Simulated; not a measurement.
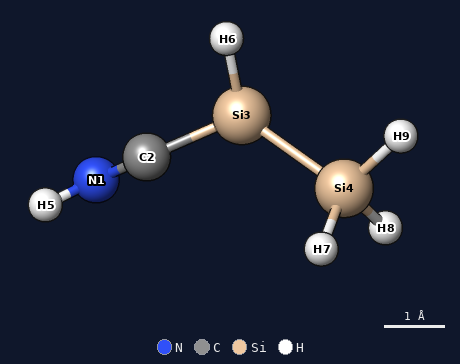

Starting structure of CH5NSi2. A ball-and-stick model, seen at a tilt.

The run prepares the start of a later molecular dynamics calculation, from a guessed geometry.

Theory: RKS PBE-D4/6-31G.

Input file:
```yaml
crystal:
  periodic: [false, false, false]
  atoms:
    - { symbol: "N", position_ang: [1.77903, 1.24618, -1.86506] }
    - { symbol: C, position_ang: [0.76553, 1.02879, -1.20738] }
    - { symbol: Si, position_ang: [0.00822, 0.81815, 0.38637] }
    - { symbol: Si, position_ang: [-0.7213, -1.21744, 1.11333] }
    - { symbol: H, position_ang: [1.74559, 1.23025, -2.88121] }
    - { symbol: H, position_ang: [-0.91494, 1.95054, 0.51624] }
    - { symbol: H, position_ang: [-1.25414, -2.08908, 0.06357] }
    - { symbol: H, position_ang: [0.37833, -1.93359, 1.76851] }
    - { symbol: H, position_ang: [-1.78632, -1.03381, 2.10563] }
basis:
  gaussian: { orbitals: "6-31G" }
hamiltonian:
  xc: pbe
  dispersion: d4
relax:
  f_tol: 0.02
  max_steps: 40
```

Launched with:
```bash
dft run input.yaml --threads 1 --pin off --max-ram 2048MiB --backend cpu --events-out ev --progress --plain --runs-dir out
```

Question: Where does the relaxation end?

Answer: The atom that moves furthest after the best rigid fit is H8 (0.73 Å). Largest moves by element: H 0.73 Å, Si 0.57 Å, C 0.35 Å, N 0.25 Å. Among the contacts that change: Si3–Si4 2.281 → 2.408 Å, C2–Si3 1.777 → 1.864 Å, Si3–H6 1.467 → 1.542 Å, Si4–H7 1.465 → 1.520 Å. Among the angles between lasting bonds that change: C2–Si3–Si4 121.9° → 95.8°, C2–N1–H5 120.4° → 141.1°, N1–C2–Si3 148.6° → 162.4°. Over 15 accepted moves (18 points after the start) the energy falls by 43.3 kJ/mol. Largest force component: 1.1 eV/Å at the start, 0.011 eV/Å at the end. The line search rejected the trial steps at points 2, 6, 10 of the run, counted from 0.

Step by step:

```
step  E − E(0), kJ/mol  largest force component, eV/Å      note
   0              0.00                         1.1298          
   1            -21.74                         1.1218          
   2            -13.12                         2.5833  rejected
   3            -25.02                         1.6352          
   4            -33.99                         0.9782          
   5            -39.28                         0.3950          
   6            -38.96                         0.3389  rejected
   7            -41.38                         0.2601          
   8            -41.98                         0.2694          
   9            -42.51                         0.1267          
  10            -41.53                         0.3293  rejected
  11            -42.90                         0.0256          
  12            -43.03                         0.0387          
  13            -43.14                         0.0338          
  14            -43.17                         0.0638          
  15            -43.23                         0.0365          
  16            -43.23                         0.0980          
  17            -43.25                         0.0331          
  18            -43.26                         0.0105
```

The structure at the end:

```xyz
9

N     1.6828    1.0648   -1.7140
C     0.8172    1.0323   -0.8660
Si   -0.1084    1.2477    0.7374
Si   -0.6491   -1.0814    1.0189
H     1.8872    0.7211   -2.6467
H    -1.3688    1.8554    0.0898
H    -1.5365   -1.6981   -0.0496
H     0.6323   -1.8926    1.0802
H    -1.3567   -1.2491    2.3499
```

The end point in the same view:

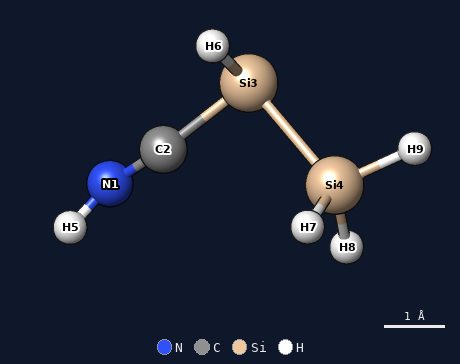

Limits of the set-up: the basis has no polarisation functions, which atoms past neon need.

Timing: the PBE-D4/6-31G relaxation behind this (9 atoms in its input) took 43 s of wall time on one thread of Arm Neoverse V2, with a peak memory of 0.13 GiB. The host was shared, so the time is rough. The program was a development build.
